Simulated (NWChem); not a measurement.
**Run report: C₂H₈AlBN₂, energy and gradient calculation (part 2 of 3)**

C₂H₈AlBN₂; HF/3-21G, RHF (NWChem 7.3.0). The geometry comes from this level: PBE0-D4/def2-TZVP.

Geometry of the input (Å):
```
B  -0.5617  0.3253  -3.0519
Al -0.1791  -0.3388  -1.0767
N  0.0587  -1.8190  -0.1172
C  0.2387  -1.0236  1.0910
N  0.0840  0.3231  0.5603
C  0.1955  1.4285  1.4509
H  -0.6626  1.4884  -3.3205
H  -0.6904  -0.4326  -3.9704
H  0.1121  -2.8161  -0.0477
H  1.2332  -1.1647  1.5505
H  -0.5198  -1.2429  1.8633
H  0.0578  2.3649  0.9061
H  1.1804  1.4768  1.9400
H  -0.5597  1.4018  2.2511
```

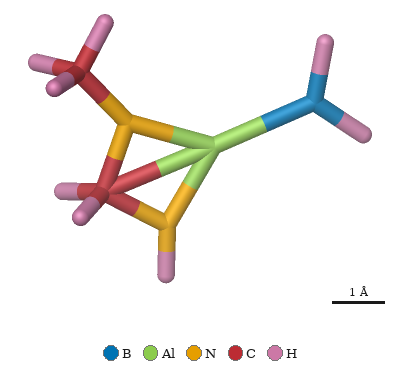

*The input geometry (stick view, seen at a tilt). Sticks mark near contacts.*

Log, continued:
```
 Vector   19  Occ=2.000000D+00  E=-5.384189D-01
              MO Center=  2.4D-01,  5.9D-01,  1.5D+00, r^2= 3.0D+00
   Bfn.  Coefficient  Atom+Function         Bfn.  Coefficient  Atom+Function
  ----- ------------  ---------------      ----- ------------  ---------------
    52      0.311009   6 C  px               56      0.255830   6 C  px
    34     -0.196103   4 C  px               71      0.181671  13 H  s
    73     -0.181425  14 H  s                72      0.171900  13 H  s
    74     -0.171628  14 H  s                38     -0.166124   4 C  px

 Vector   20  Occ=2.000000D+00  E=-5.153153D-01
              MO Center=  9.6D-02, -2.3D-01,  4.9D-01, r^2= 3.6D+00
   Bfn.  Coefficient  Atom+Function         Bfn.  Coefficient  Atom+Function
  ----- ------------  ---------------      ----- ------------  ---------------
    48      0.292486   5 N  py               30      0.271844   3 N  py
    49      0.238354   5 N  pz               26      0.236522   3 N  py
    53     -0.234373   6 C  py               44      0.228277   5 N  py
    45      0.172306   5 N  pz               28      0.163707   3 N  s
    63     -0.151080   9 H  s                35     -0.150314   4 C  py

 Vector   21  Occ=2.000000D+00  E=-4.983882D-01
              MO Center= -5.0D-01,  2.3D-01, -2.7D+00, r^2= 4.0D+00
   Bfn.  Coefficient  Atom+Function         Bfn.  Coefficient  Atom+Function
  ----- ------------  ---------------      ----- ------------  ---------------
     4      0.331347   1 B  py               60      0.266759   7 H  s
    62     -0.217697   8 H  s                59      0.212404   7 H  s
     8      0.181562   1 B  py               61     -0.174667   8 H  s

 Vector   22  Occ=2.000000D+00  E=-4.883843D-01
              MO Center= -1.4D-01, -9.1D-01, -9.8D-01, r^2= 4.8D+00
   Bfn.  Coefficient  Atom+Function         Bfn.  Coefficient  Atom+Function
  ----- ------------  ---------------      ----- ------------  ---------------
    31      0.303826   3 N  pz               27      0.256403   3 N  pz
    15     -0.204212   2 Al s                36     -0.202427   4 C  pz
     5     -0.179736   1 B  pz               62      0.166109   8 H  s
    40     -0.161090   4 C  pz               11      0.153794   2 Al s
    19     -0.154221   2 Al s

 Vector   23  Occ=2.000000D+00  E=-4.549441D-01
              MO Center=  2.3D-02,  4.2D-01,  2.4D-01, r^2= 4.2D+00
   Bfn.  Coefficient  Atom+Function         Bfn.  Coefficient  Atom+Function
  ----- ------------  ---------------      ----- ------------  ---------------
    49      0.301471   5 N  pz               45      0.218609   5 N  pz
    35      0.202874   4 C  py               70      0.173672  12 H  s
    54     -0.169265   6 C  pz               31     -0.160650   3 N  pz
    39      0.160227   4 C  py               69      0.156896  12 H  s

 Vector   24  Occ=2.000000D+00  E=-3.839616D-01
              MO Center= -2.6D-01, -4.1D-02, -1.4D+00, r^2= 4.5D+00
   Bfn.  Coefficient  Atom+Function         Bfn.  Coefficient  Atom+Function
  ----- ------------  ---------------      ----- ------------  ---------------
     5      0.282765   1 B  pz               18     -0.271078   2 Al pz
     6      0.266921   1 B  s                 9      0.260027   1 B  pz
    49      0.209181   5 N  pz               45      0.175749   5 N  pz
    31      0.167229   3 N  pz

 Vector   25  Occ=2.000000D+00  E=-3.370220D-01
              MO Center=  9.1D-02, -1.6D+00,  1.2D-01, r^2= 1.8D+00
   Bfn.  Coefficient  Atom+Function         Bfn.  Coefficient  Atom+Function
  ----- ------------  ---------------      ----- ------------  ---------------
    29      0.568183   3 N  px               25      0.407130   3 N  px
    66     -0.196496  10 H  s                68      0.196164  11 H  s

 Vector   26  Occ=2.000000D+00  E=-3.162187D-01
              MO Center=  1.2D-01,  2.5D-01,  7.4D-01, r^2= 2.1D+00
   Bfn.  Coefficient  Atom+Function         Bfn.  Coefficient  Atom+Function
  ----- ------------  ---------------      ----- ------------  ---------------
    47      0.580725   5 N  px               43      0.407229   5 N  px
    72     -0.177895  13 H  s                74      0.178002  14 H  s
    29     -0.156943   3 N  px

 Vector   27  Occ=0.000000D+00  E= 3.108199D-02
              MO Center= -4.4D-01,  1.1D-01, -2.4D+00, r^2= 3.9D+00
   Bfn.  Coefficient  Atom+Function         Bfn.  Coefficient  Atom+Function
  ----- ------------  ---------------      ----- ------------  ---------------
     7      0.557514   1 B  px               20      0.361974   2 Al px
     3      0.249584   1 B  px               29     -0.153234   3 N  px

 Vector   28  Occ=0.000000D+00  E= 1.516276D-01
              MO Center= -2.6D-01, -3.0D-01, -1.5D+00, r^2= 5.7D+00
   Bfn.  Coefficient  Atom+Function         Bfn.  Coefficient  Atom+Function
  ----- ------------  ---------------      ----- ------------  ---------------
    21      0.929712   2 Al py               28      0.467062   3 N  s
    60     -0.446084   7 H  s                62      0.441349   8 H  s
    46     -0.366164   5 N  s                22      0.342434   2 Al pz
     8      0.334844   1 B  py               55     -0.314546   6 C  s
     9      0.157524   1 B  pz

 Vector   29  Occ=0.000000D+00  E= 1.615308D-01
              MO Center= -2.8D-01, -2.7D-02, -1.6D+00, r^2= 5.4D+00
   Bfn.  Coefficient  Atom+Function         Bfn.  Coefficient  Atom+Function
  ----- ------------  ---------------      ----- ------------  ---------------
    19      1.974704   2 Al s                 6     -1.316524   1 B  s
    22     -0.704610   2 Al pz                9     -0.604786   1 B  pz
    15     -0.318309   2 Al s                46     -0.303440   5 N  s
    28     -0.292057   3 N  s                21      0.288949   2 Al py
     8      0.232014   1 B  py               49      0.201133   5 N  pz

 Vector   30  Occ=0.000000D+00  E= 1.724806D-01
              MO Center= -2.5D-01, -1.9D-01, -1.5D+00, r^2= 6.2D+00
   Bfn.  Coefficient  Atom+Function         Bfn.  Coefficient  Atom+Function
  ----- ------------  ---------------      ----- ------------  ---------------
    20      0.973910   2 Al px                7     -0.657735   1 B  px
     3     -0.219738   1 B  px               29     -0.214771   3 N  px
    38     -0.214254   4 C  px               47     -0.183388   5 N  px
    22     -0.177101   2 Al pz               66      0.174667  10 H  s
    68     -0.174684  11 H  s

 Vector   31  Occ=0.000000D+00  E= 2.503424D-01
              MO Center=  3.5D-02, -6.2D-01,  4.9D-02, r^2= 7.5D+00
   Bfn.  Coefficient  Atom+Function         Bfn.  Coefficient  Atom+Function
  ----- ------------  ---------------      ----- ------------  ---------------
    22      1.897708   2 Al pz               37     -1.295650   4 C  s
     6      1.145179   1 B  s                21     -0.596409   2 Al py
    28     -0.482066   3 N  s                55     -0.483321   6 C  s
    46     -0.391204   5 N  s                20      0.366034   2 Al px
    66      0.340453  10 H  s                68      0.340567  11 H  s

 Vector   32  Occ=0.000000D+00  E= 2.992673D-01
              MO Center= -2.3D-03,  5.7D-01,  1.3D-01, r^2= 9.2D+00
   Bfn.  Coefficient  Atom+Function         Bfn.  Coefficient  Atom+Function
  ----- ------------  ---------------      ----- ------------  ---------------
    55      1.543482   6 C  s                 8      0.955984   1 B  py
    72     -0.819756  13 H  s                74     -0.820082  14 H  s
    60     -0.799226   7 H  s                62      0.700660   8 H  s
    70     -0.644671  12 H  s                21     -0.548723   2 Al py
    28     -0.489730   3 N  s                22      0.359591   2 Al pz

 Vector   33  Occ=0.000000D+00  E= 3.355344D-01
              MO Center= -1.5D-01, -7.5D-01, -1.0D+00, r^2= 8.8D+00
   Bfn.  Coefficient  Atom+Function         Bfn.  Coefficient  Atom+Function
  ----- ------------  ---------------      ----- ------------  ---------------
    22      1.166694   2 Al pz               62     -1.146342   8 H  s
     6      1.120802   1 B  s                64     -0.798083   9 H  s
     9     -0.780665   1 B  pz               66     -0.653472  10 H  s
    68     -0.656473  11 H  s                15      0.614561   2 Al s
     8     -0.550547   1 B  py               40      0.465004   4 C  pz

 Vector   34  Occ=0.000000D+00  E= 3.477840D-01
              MO Center= -3.4D-01,  7.3D-01, -1.7D+00, r^2= 9.1D+00
   Bfn.  Coefficient  Atom+Function         Bfn.  Coefficient  Atom+Function
  ----- ------------  ---------------      ----- ------------  ---------------
    60      1.693544   7 H  s                 6     -1.439888   1 B  s
     8     -0.893715   1 B  py                9      0.834871   1 B  pz
    62      0.812020   8 H  s                70      0.740794  12 H  s
    19     -0.583388   2 Al s                72     -0.501605  13 H  s
    74     -0.502673  14 H  s                58      0.497946   6 C  pz

 Vector   35  Occ=0.000000D+00  E= 3.533571D-01
              MO Center= -1.6D-01,  5.1D-04, -8.9D-01, r^2= 1.1D+01
   Bfn.  Coefficient  Atom+Function         Bfn.  Coefficient  Atom+Function
  ----- ------------  ---------------      ----- ------------  ---------------
    62     -1.151197   8 H  s                70      1.098111  12 H  s
     6      1.091623   1 B  s                64      0.973995   9 H  s
     9     -0.901759   1 B  pz               60     -0.886086   7 H  s
    57     -0.719650   6 C  py               22     -0.645052   2 Al pz
    30      0.494088   3 N  py               58      0.354662   6 C  pz

 Vector   36  Occ=0.000000D+00  E= 3.643919D-01
              MO Center=  1.7D-01,  7.6D-01,  1.1D+00, r^2= 6.0D+00
   Bfn.  Coefficient  Atom+Function         Bfn.  Coefficient  Atom+Function
  ----- ------------  ---------------      ----- ------------  ---------------
    72     -1.174963  13 H  s                74      1.162071  14 H  s
    56      1.118305   6 C  px               16     -0.706231   2 Al px
    20      0.562257   2 Al px               38     -0.382667   4 C  px
    66      0.364184  10 H  s                68     -0.342718  11 H  s
    52      0.226947   6 C  px               58     -0.187197   6 C  pz

 Vector   37  Occ=0.000000D+00  E= 3.697878D-01
              MO Center=  1.7D-01, -9.1D-01,  8.2D-01, r^2= 7.4D+00
   Bfn.  Coefficient  Atom+Function         Bfn.  Coefficient  Atom+Function
  ----- ------------  ---------------      ----- ------------  ---------------
    37      1.218951   4 C  s                64      0.954773   9 H  s
    66     -0.860377  10 H  s                68     -0.861529  11 H  s
    74      0.665841  14 H  s                72      0.628174  13 H  s
    58     -0.616690   6 C  pz               28     -0.611864   3 N  s
    55     -0.538984   6 C  s                15      0.484902   2 Al s

 Vector   38  Occ=0.000000D+00  E= 3.753076D-01
              MO Center= -9.3D-02,  6.4D-01, -3.9D-01, r^2= 9.5D+00
   Bfn.  Coefficient  Atom+Function         Bfn.  Coefficient  Atom+Function
  ----- ------------  ---------------      ----- ------------  ---------------
    55      1.433352   6 C  s                70     -1.276765  12 H  s
    21      1.206131   2 Al py               62     -1.060411   8 H  s
     8     -0.976707   1 B  py               60      0.643119   7 H  s
     9     -0.615187   1 B  pz               68      0.544883  11 H  s
    66      0.540908  10 H  s                64      0.468514   9 H  s

 Vector   39  Occ=0.000000D+00  E= 3.896091D-01
              MO Center=  2.7D-01, -5.1D-01,  1.4D+00, r^2= 4.6D+00
   Bfn.  Coefficient  Atom+Function         Bfn.  Coefficient  Atom+Function
  ----- ------------  ---------------      ----- ------------  ---------------
    38      1.185893   4 C  px               66     -1.189305  10 H  s
    68      1.187812  11 H  s                56      0.682122   6 C  px
    72     -0.679437  13 H  s                74      0.679113  14 H  s
    16      0.421844   2 Al px               47     -0.421949   5 N  px
    34      0.305206   4 C  px               29     -0.279000   3 N  px

 Vector   40  Occ=0.000000D+00  E= 4.074901D-01
              MO Center=  1.8D-02, -3.3D-01,  5.0D-02, r^2= 6.3D+00
   Bfn.  Coefficient  Atom+Function         Bfn.  Coefficient  Atom+Function
  ----- ------------  ---------------      ----- ------------  ---------------
    16      1.082890   2 Al px               20     -0.849114   2 Al px
    66      0.808089  10 H  s                68     -0.811560  11 H  s
    38     -0.705213   4 C  px               72     -0.554769  13 H  s
    74      0.552371  14 H  s                56      0.531464   6 C  px
    12     -0.252325   2 Al px               18     -0.192148   2 Al pz

 Vector   41  Occ=0.000000D+00  E= 4.131914D-01
              MO Center=  6.9D-02, -2.7D-01,  3.2D-01, r^2= 5.6D+00
   Bfn.  Coefficient  Atom+Function         Bfn.  Coefficient  Atom+Function
  ----- ------------  ---------------      ----- ------------  ---------------
    39      1.099579   4 C  py               46     -0.987381   5 N  s
    15      0.884502   2 Al s                28      0.690498   3 N  s
    22     -0.632168   2 Al pz               19     -0.626335   2 Al s
    31      0.484642   3 N  pz               49     -0.463094   5 N  pz
    55      0.463632   6 C  s                17      0.441202   2 Al py

 Vector   42  Occ=0.000000D+00  E= 4.283208D-01
              MO Center= -4.7D-02, -4.1D-01, -3.6D-01, r^2= 7.5D+00
   Bfn.  Coefficient  Atom+Function         Bfn.  Coefficient  Atom+Function
  ----- ------------  ---------------      ----- ------------  ---------------
    15      1.231517   2 Al s                46      0.944162   5 N  s
    19     -0.739323   2 Al s                22     -0.711125   2 Al pz
    37     -0.708107   4 C  s                66      0.647204  10 H  s
    68      0.647624  11 H  s                 8      0.625876   1 B  py
    39     -0.576293   4 C  py                6     -0.536405   1 B  s

 Vector   43  Occ=0.000000D+00  E= 4.818780D-01
              MO Center=  1.4D-01,  5.9D-01,  9.3D-01, r^2= 4.9D+00
   Bfn.  Coefficient  Atom+Function         Bfn.  Coefficient  Atom+Function
  ----- ------------  ---------------      ----- ------------  ---------------
    57      1.156953   6 C  py               46      0.958640   5 N  s
    58      0.927359   6 C  pz               48      0.922350   5 N  py
    55     -0.866959   6 C  s                39      0.581479   4 C  py
    49      0.543210   5 N  pz               64      0.494131   9 H  s
    30      0.462780   3 N  py               37     -0.405935   4 C  s

 Vector   44  Occ=0.000000D+00  E= 5.212889D-01
              MO Center=  5.0D-03, -4.5D-01, -7.7D-02, r^2= 5.7D+00
   Bfn.  Coefficient  Atom+Function         Bfn.  Coefficient  Atom+Function
  ----- ------------  ---------------      ----- ------------  ---------------
    37      1.398461   4 C  s                40     -1.358091   4 C  pz
    18     -0.803259   2 Al pz               31     -0.742795   3 N  pz
    48      0.739336   5 N  py                9     -0.646802   1 B  pz
    28     -0.614587   3 N  s                70      0.549302  12 H  s
    46     -0.455596   5 N  s                58      0.440782   6 C  pz

 center of mass
 --------------
 x =  -0.07044594 y =  -0.39630054 z =  -0.47717810

 moments of inertia (a.u.)
 ------------------
        1150.990076236389           9.072365499839        -133.060378782486
           9.072365499839         801.021244083049         -41.671869862014
        -133.060378782486         -41.671869862014         421.075820627613

  Mulliken analysis of the total density
  --------------------------------------

    Atom       Charge   Shell Charges
 -----------   ------   -------------------------------------------------------
    1 B    5     5.32   1.99  0.39  1.13  0.93  0.88
    2 Al  13    11.59   2.00  1.98  5.88  0.50  0.94  0.17  0.12
    3 N    7     8.04   1.99  0.35  1.81  1.35  2.55
    4 C    6     5.87   1.99  0.36  1.54  0.92  1.06
    5 N    7     8.01   1.99  0.34  1.81  1.35  2.53
    6 C    6     6.28   1.99  0.36  1.59  1.02  1.33
    7 H    1     1.02   0.45  0.57
    8 H    1     1.02   0.45  0.57
    9 H    1     0.68   0.44  0.24
   10 H    1     0.83   0.48  0.35
   11 H    1     0.83   0.48  0.35
   12 H    1     0.82   0.48  0.34
   13 H    1     0.83   0.48  0.36
   14 H    1     0.83   0.48  0.35

       Multipole analysis of the density wrt the origin
       ------------------------------------------------

     L   x y z        total         open         nuclear
     -   - - -        -----         ----         -------
     0   0 0 0      0.000000      0.000000     52.000000

     1   1 0 0     -0.050735      0.000000     -2.611034
     1   0 1 0     -0.005679      0.000000    -18.413868
     1   0 0 1     -0.270793      0.000000    -18.389113

     2   2 0 0    -32.206909      0.000000     25.241758
     2   1 1 0      0.058666      0.000000     -4.180832
     2   1 0 1     -0.262005      0.000000     77.084273
     2   0 2 0    -32.312028      0.000000    240.748890
     2   0 1 1      0.168748      0.000000     32.940805
     2   0 0 2    -33.606098      0.000000    450.051512

                              NWChem Gradients Module
                              -----------------------

                                     C2H8AlBN2

  wavefunction    =   RHF

                         RHF ENERGY GRADIENTS

    atom               coordinates                        gradient
                 x          y          z           x          y          z
   1 B      -1.061459   0.614728  -5.767255    0.001845  -0.003112   0.009742
   2 Al     -0.338450  -0.640239  -2.034668    0.001557  -0.002954   0.008063
   3 N       0.110927  -3.437412  -0.221476    0.001253   0.015213   0.010017
   4 C       0.451078  -1.934324   2.061691   -0.008111   0.011345  -0.042125
   5 N       0.158737   0.610570   1.058813    0.002310  -0.002705   0.012281
   6 C       0.369441   2.699474   2.741803   -0.001226  -0.014641  -0.010098
   7 H      -1.252132   2.812668  -6.274835   -0.000260   0.002639  -0.000855
   8 H      -1.304667  -0.817495  -7.502968   -0.000324  -0.001567  -0.002296
   9 H       0.211838  -5.321657  -0.090140    0.000776  -0.006413   0.003191
  10 H       2.330410  -2.200964   2.930020    0.007638  -0.000864   0.002935
  11 H      -0.982280  -2.348740   3.521126   -0.006000  -0.001450   0.005349
  12 H       0.109226   4.469013   1.712281   -0.000694   0.004484  -0.002868
  13 H       2.230633   2.790747   3.666068    0.005336   0.000216   0.002503
  14 H      -1.057680   2.649018   4.253962   -0.004099  -0.000190   0.004160

                 ----------------------------------------
                 |  Time  |  1-e(secs)   |  2-e(secs)   |
                 ----------------------------------------
                 |  CPU   |       0.00   |       0.88   |
                 ----------------------------------------
                 |  WALL  |       0.00   |       0.88   |
                 ----------------------------------------

 Task  times  cpu:        6.1s     wall:        6.1s
 Total times  cpu:        6.1s     wall:        6.1s
```

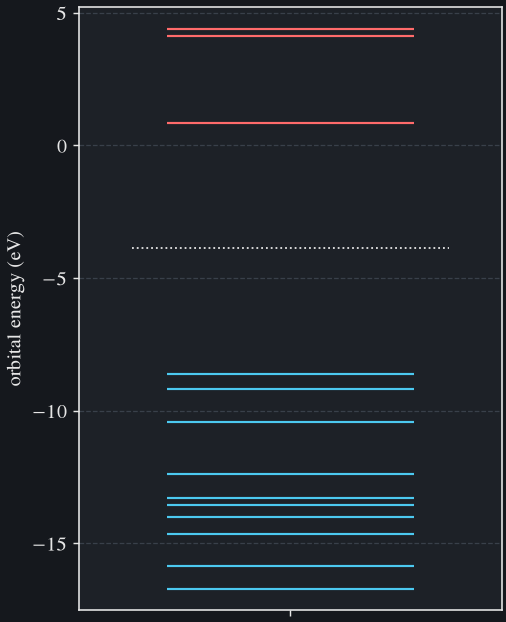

*Orbital energies near the frontier; the dotted line parts filled from empty levels, and levels within 0.02 eV of each other stand side by side.*

Highest filled −8.60 eV, lowest empty 0.85 eV, 9.45 eV apart.

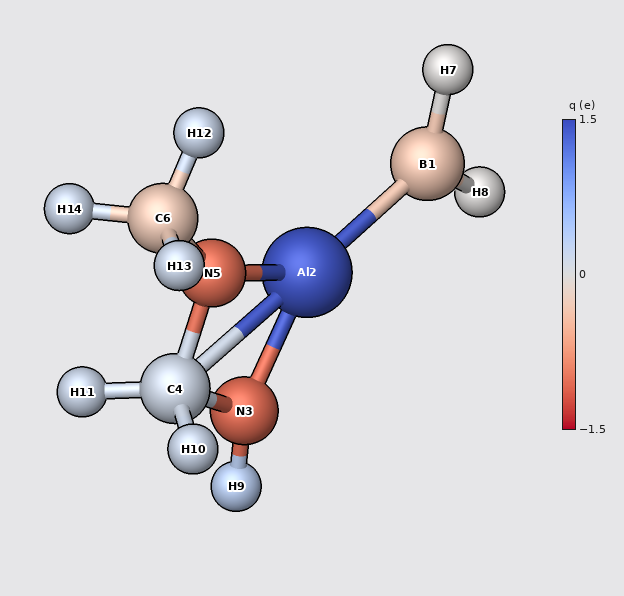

*Mulliken charges, as the colour of each atom (ball-and-stick view, seen at a tilt; atoms are numbered from 1 in the order of the input).*

By element: B −0.32, Al +1.41, N −1.04 to −1.01, C −0.28 to +0.13 and H −0.02 to +0.32 e.

The NWChem run behind this (14 atoms in its input) needed 6.9 s on one thread of Intel Xeon 6975P-C (Granite Rapids). The command was `nwchem sp.nw > sp.out`. The host was shared with other jobs.
